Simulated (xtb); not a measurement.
**C₄H₇B: geometry relaxation (part 1 of 3)**

- system: C₄H₇B, SMILES BC=C1CC1
- method: GFN1-xTB (xtb 6.7.1)

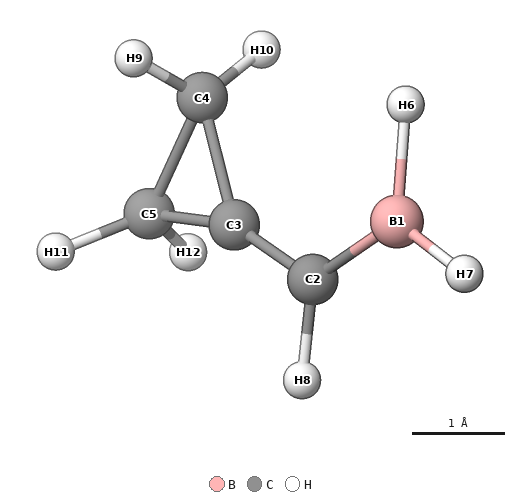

Figure 1. The structure as given in the input (ball-and-stick view, seen at a tilt; atoms are numbered from 1 in the order of the input). Bond lengths as drawn: B–C 1.49 Å, B–H 1.19 to 1.28 Å, C–C 1.35 to 1.57 Å and C–H 0.99 to 1.15 Å.

The input (mol.xyz):
```
12

B     -2.00789000    -1.05642000    -0.00022000
C     -0.71993000    -0.75861000    -0.68471000
C      0.26554000     0.07842000    -0.30081000
C      0.54606000     0.94155000     0.86676000
C      1.57333000     0.70717000    -0.29834000
H     -2.17966000    -0.55501000     1.16219000
H     -2.85078000    -1.80211000    -0.38253000
H     -0.34511000    -1.20734000    -1.64318000
H      0.25027000     1.88376000     0.81451000
H      0.96275000     0.47979000     1.76800000
H      1.67874000     1.44952000    -1.14320000
H      2.42876000    -0.05241000    -0.24956000
```

File xcontrol:
```
$chrg 0
$spin 0
$end
```

Command:
```bash
xtb mol.xyz --opt crude --gfn 1 --input xcontrol > mol.out
```

Log:
```
* xtb version 6.7.1
   ID    Z sym.   atoms
    1    5 B      1
    2    6 C      2-5
    3    1 H      6-12

           -------------------------------------------------
          |                Calculation Setup                |
           -------------------------------------------------

          program call               : xtb mol.xyz --opt crude --gfn 1 --input xcontrol
          coordinate file            : mol.xyz
          omp threads                :                     1

           -------------------------------------------------
          |                 G F N 1 - x T B                 |
           -------------------------------------------------

      * Hamiltonian:
        H0-scaling (s, p, d)           1.850000    2.250000    2.000000
        zeta-weighting                 0.000000
      * Dispersion:
        s8                             2.400000
        a1                             0.630000
        a2                             5.000000
        s9                             0.000000
      * Repulsion:
        kExp                           1.500000
        rExp                           1.000000
      * Coulomb:
        alpha                          2.000000
        third order                    atomic
        anisotropic                    false
      * Halogen bond correction:
        rad-scale                      1.300000
        damping                        0.440000

          ...................................................
          :                      SETUP                      :
          :.................................................:
          :  # basis functions                  34          :
          :  # atomic orbitals                  34          :
          :  # shells                           24          :
          :  # electrons                        26          :
          :  # halogen bonds                     0          :
          :  max. iterations                   250          :
          :  Hamiltonian                  GFN1-xTB          :
          :  restarted?                      false          :
          :  GBSA solvation                  false          :
          :  PC potential                    false          :
          :  electronic temp.          300.0000000     K    :
          :  accuracy                    1.0000000          :
          :  -> integral cutoff          0.2500000E+02      :
          :  -> integral neglect         0.1000000E-07      :
          :  -> SCF convergence          0.1000000E-05 Eh   :
          :  -> wf. convergence          0.2000000E-04 e    :
          :  Broyden damping             0.4000000          :
          :  net charge                          0          :
          :  unpaired electrons                  0          :
          ...................................................

 iter      E             dE          RMSdq      gap      omega  full diag
   1    -13.6823819 -0.136824E+02  0.896E+00    3.65       0.0  T
   2    -13.7146196 -0.322377E-01  0.533E+00    3.57       1.0  T
   3    -13.7061745  0.844516E-02  0.154E+00    3.43       1.0  T
   4    -13.7202441 -0.140696E-01  0.340E-01    3.38       1.0  T
   5    -13.7207077 -0.463647E-03  0.355E-02    3.45       1.0  T
   6    -13.7207160 -0.834384E-05  0.699E-03    3.45       4.1  T
   7    -13.7207162 -0.166620E-06  0.129E-03    3.45      22.4  T
   8    -13.7207162 -0.585633E-08  0.505E-04    3.45      57.1  T
   9    -13.7207162 -0.283874E-09  0.198E-04    3.45     146.1  T
  10    -13.7207162 -0.822400E-10  0.385E-05    3.45     749.5  T

   *** convergence criteria satisfied after 10 iterations ***

         #    Occupation            Energy/Eh            Energy/eV
      -------------------------------------------------------------
         1        2.0000           -0.6798912             -18.5008
       ...           ...                  ...                  ...
         7        2.0000           -0.5337681             -14.5246
         8        2.0000           -0.5084782             -13.8364
         9        2.0000           -0.4888839             -13.3032
        10        2.0000           -0.4602901             -12.5251
        11        2.0000           -0.4472911             -12.1714
        12        2.0000           -0.4450234             -12.1097
        13        2.0000           -0.4332753             -11.7900 (HOMO)
        14                         -0.3066508              -8.3444 (LUMO)
        15                         -0.1765097              -4.8031
        16                         -0.1376472              -3.7456
        17                         -0.1237149              -3.3665
        18                         -0.1051260              -2.8606
       ...                                ...                  ...
        34                          0.6851523              18.6439
      -------------------------------------------------------------
                  HL-Gap            0.1266245 Eh            3.4456 eV
             Fermi-level           -0.3699631 Eh          -10.0672 eV

 SCC (total)                   0 d,  0 h,  0 min,  0.012 sec
 SCC setup                      ...        0 min,  0.000 sec (  1.177%)
 Dispersion                     ...        0 min,  0.000 sec (  0.479%)
 classical contributions        ...        0 min,  0.000 sec (  0.207%)
 integral evaluation            ...        0 min,  0.003 sec ( 25.423%)
 iterations                     ...        0 min,  0.003 sec ( 26.823%)
 molecular gradient             ...        0 min,  0.005 sec ( 43.923%)
 printout                       ...        0 min,  0.000 sec (  1.844%)

         :::::::::::::::::::::::::::::::::::::::::::::::::::::
         ::                     SUMMARY                     ::
         :::::::::::::::::::::::::::::::::::::::::::::::::::::
         :: total energy             -13.502575936361 Eh    ::
         :: gradient norm              0.175954207112 Eh/a0 ::
         :: HOMO-LUMO gap              3.445628744240 eV    ::
         ::.................................................::
         :: SCC energy               -13.720716218247 Eh    ::
         :: -> electrostatic           0.003645585012 Eh    ::
         :: repulsion energy           0.221775675076 Eh    ::
         :: dispersion energy         -0.003635393191 Eh    ::
         :: halogen bond corr.         0.000000000000 Eh    ::
         :: add. restraining           0.000000000000 Eh    ::
         :: total charge              -0.000000000000 e     ::
         :::::::::::::::::::::::::::::::::::::::::::::::::::::

      -----------------------------------------------------------
     |                   =====================                   |
     |                        A N C O P T                        |
     |                   =====================                   |
     |               Approximate Normal Coordinate               |
     |                Rational Function Optimizer                |
      -----------------------------------------------------------
      -----------------------------------------------------------
     |                   =====================                   |
     |                        A N C O P T                        |
     |                   =====================                   |
     |               Approximate Normal Coordinate               |
     |                Rational Function Optimizer                |
      -----------------------------------------------------------

          ...................................................
          :                      SETUP                      :
          :.................................................:
          :   optimization level             crude          :
          :   max. optcycles                   200          :
          :   ANC micro-cycles                  20          :
          :   degrees of freedom                30          :
          :.................................................:
          :   RF solver                   davidson          :
          :   write xtbopt.log                true          :
          :   linear?                        false          :
          :   energy convergence         0.5000000E-03 Eh   :
          :   grad. convergence          0.1000000E-01 Eh/α :
          :   maxmium RF displ.          1.0000000          :
          :   Hlow (freq-cutoff)         0.1000000E-01      :
          :   Hmax (freq-cutoff)         5.0000000          :
          :   S6 in model hess.         20.0000000          :
          ...................................................

generating ANC from exact Hessian ...
Using Lindh-Hessian (1995)
 Shifting diagonal of input Hessian by    8.7437296951321103E-003
 Lowest  eigenvalues of input Hessian
    0.000000    0.000000    0.000000    0.000000    0.000000    0.000000
    0.010000    0.012539    0.017072    0.019777    0.029526    0.035208
    0.040507    0.041637    0.050889    0.056551    0.077012    0.080475
 Highest eigenvalues
    1.011512    1.180225    1.245766    1.434861    1.523318    2.125839

........................................................................
.............................. CYCLE    1 ..............................
........................................................................

 iter      E             dE          RMSdq      gap      omega  full diag
   1    -13.7207162 -0.137207E+02  0.510E-06    3.45       0.0  T
   2    -13.7207162 -0.186517E-12  0.147E-06    3.45   19623.7  T
   3    -13.7207162 -0.532907E-14  0.610E-07    3.45   47354.1  T
     SCC iter.                  ...        0 min,  0.002 sec
     gradient                   ...        0 min,  0.009 sec
 * total energy  :   -13.5025759 Eh     change       -0.8313350E-11 Eh
   gradient norm :     0.1759542 Eh/α   predicted     0.0000000E+00 (-100.00%)
   displ. norm   :     0.3266275 α      lambda       -0.3801381E-01
   maximum displ.:     0.1227823 α      in ANC's #18, #20, #19, ...

........................................................................
.............................. CYCLE    2 ..............................
........................................................................

 iter      E             dE          RMSdq      gap      omega  full diag
   1    -13.7465054 -0.137465E+02  0.111E-01    3.60       0.0  T
   2    -13.7465333 -0.278051E-04  0.604E-02    3.62       1.0  T
   3    -13.7465359 -0.267894E-05  0.271E-02    3.62       1.1  T
   4    -13.7465374 -0.143069E-05  0.601E-03    3.62       4.8  T
   5    -13.7465375 -0.913866E-07  0.178E-03    3.62      16.2  T
   6    -13.7465375 -0.412245E-08  0.216E-04    3.62     133.8  T
   7    -13.7465375 -0.167164E-09  0.159E-05    3.62    1811.8  T
   8    -13.7465375 -0.703437E-12  0.237E-06    3.62   12188.0  T
     SCC iter.                  ...        0 min,  0.004 sec
     gradient                   ...        0 min,  0.009 sec
 * total energy  :   -13.5280598 Eh     change       -0.2548391E-01 Eh
   gradient norm :     0.0688791 Eh/α   predicted    -0.2103467E-01 ( -17.46%)
   displ. norm   :     0.2689413 α      lambda       -0.1112467E-01
   maximum displ.:     0.1051970 α      in ANC's #20, #5, #13, ...

........................................................................
.............................. CYCLE    3 ..............................
........................................................................

 iter      E             dE          RMSdq      gap      omega  full diag
   1    -13.7598856 -0.137599E+02  0.877E-02    3.64       0.0  T
   2    -13.7599062 -0.205726E-04  0.404E-02    3.65       1.0  T
   3    -13.7599079 -0.177409E-05  0.200E-02    3.65       1.4  T
   4    -13.7599086 -0.697177E-06  0.491E-03    3.65       5.9  T
   5    -13.7599087 -0.188972E-07  0.109E-03    3.65      26.5  T
   6    -13.7599087 -0.369030E-08  0.151E-04    3.65     191.7  T
   7    -13.7599087 -0.848566E-10  0.192E-05    3.65    1502.5  T
     SCC iter.                  ...        0 min,  0.003 sec
     gradient                   ...        0 min,  0.009 sec
 * total energy  :   -13.5331047 Eh     change       -0.5044860E-02 Eh
   gradient norm :     0.0252354 Eh/α   predicted    -0.5964662E-02 (  18.23%)
   displ. norm   :     0.2956985 α      lambda       -0.3908399E-02
   maximum displ.:     0.2167990 α      in ANC's #4, #5, #8, ...

........................................................................
.............................. CYCLE    4 ..............................
........................................................................

 iter      E             dE          RMSdq      gap      omega  full diag
   1    -13.7594591 -0.137595E+02  0.326E-02    3.60       0.0  T
   2    -13.7594617 -0.260702E-05  0.153E-02    3.60       1.9  T
   3    -13.7594618 -0.871120E-07  0.706E-03    3.60       4.1  T
   4    -13.7594618 -0.174791E-07  0.152E-03    3.60      19.0  T
   5    -13.7594618 -0.128815E-07  0.398E-04    3.60      72.6  T
   6    -13.7594618 -0.427322E-09  0.639E-05    3.60     451.6  T
   7    -13.7594618 -0.124576E-10  0.592E-06    3.60    4876.8  T
     SCC iter.                  ...        0 min,  0.003 sec
     gradient                   ...        0 min,  0.007 sec
 * total energy  :   -13.5329080 Eh     change        0.1966587E-03 Eh
   gradient norm :     0.0235895 Eh/α   predicted    -0.2125069E-02 (*******%)
   displ. norm   :     0.1572634 α      lambda       -0.2791951E-02
   maximum displ.:     0.1052778 α      in ANC's #4, #5, #8, ...

........................................................................
.............................. CYCLE    5 ..............................
........................................................................

 iter      E             dE          RMSdq      gap      omega  full diag
   1    -13.7609698 -0.137610E+02  0.221E-02    3.66       0.0  T
   2    -13.7609715 -0.175201E-05  0.848E-03    3.66       3.4  T
   3    -13.7609717 -0.144755E-06  0.532E-03    3.66       5.4  T
   4    -13.7609717 -0.366621E-07  0.110E-03    3.66      26.2  T
   5    -13.7609717 -0.155454E-08  0.328E-04    3.66      88.0  T
   6    -13.7609717 -0.210710E-09  0.494E-05    3.66     584.1  T
   7    -13.7609717 -0.517453E-11  0.567E-06    3.66    5093.7  T
     SCC iter.                  ...        0 min,  0.008 sec
     gradient                   ...        0 min,  0.013 sec
 * total energy  :   -13.5343646 Eh     change       -0.1456577E-02 Eh
   gradient norm :     0.0081319 Eh/α   predicted    -0.1430501E-02 (  -1.79%)
   displ. norm   :     0.0432713 α      lambda       -0.1217871E-03
   maximum displ.:     0.0249535 α      in ANC's #1, #6, #3, ...

........................................................................
.............................. CYCLE    6 ..............................
........................................................................

 iter      E             dE          RMSdq      gap      omega  full diag
   1    -13.7616136 -0.137616E+02  0.964E-03    3.66       0.0  T
   2    -13.7616140 -0.407628E-06  0.353E-03    3.66       8.2  T
   3    -13.7616140 -0.105606E-07  0.165E-03    3.66      17.5  T
   4    -13.7616140 -0.145433E-08  0.595E-04    3.66      48.5  T
   5    -13.7616140 -0.614865E-09  0.112E-04    3.66     257.7  T
   6    -13.7616140 -0.583054E-10  0.211E-05    3.66    1367.3  T
     SCC iter.                  ...        0 min,  0.002 sec
     gradient                   ...        0 min,  0.006 sec
 * total energy  :   -13.5344460 Eh     change       -0.8136863E-04 Eh
   gradient norm :     0.0052541 Eh/α   predicted    -0.6100862E-04 ( -25.02%)
   displ. norm   :     0.0566089 α      lambda       -0.8992075E-04
   maximum displ.:     0.0381981 α      in ANC's #1, #5, #3, ...

   *** GEOMETRY OPTIMIZATION CONVERGED AFTER 6 ITERATIONS ***

------------------------------------------------------------------------
 total energy gain   :        -0.0318701 Eh      -19.9988 kcal/mol
 total RMSD          :         0.1676147 a0        0.0887 Å
 total power (kW/mol):       -13.9458030 (step) -796.8033 (real)
------------------------------------------------------------------------

 ANCopt (total)                0 d,  0 h,  0 min,  0.105 sec
 optimizer setup                ...        0 min,  0.000 sec (  0.095%)
 model hessian                  ...        0 min,  0.001 sec (  1.122%)
 ANC generation                 ...        0 min,  0.000 sec (  0.258%)
 coordinate transformation      ...        0 min,  0.000 sec (  0.099%)
 single point calculation       ...        0 min,  0.101 sec ( 96.191%)
 optimization log               ...        0 min,  0.001 sec (  0.768%)
 hessian update                 ...        0 min,  0.000 sec (  0.078%)
 rational function              ...        0 min,  0.001 sec (  0.939%)

================
 final structure:
================
```

Time and hardware: the xtb run behind this (12 atoms in its input) needed 0.18 s of wall time on one thread of Intel Xeon at 2.7 GHz. The host was shared, so the time is rough.
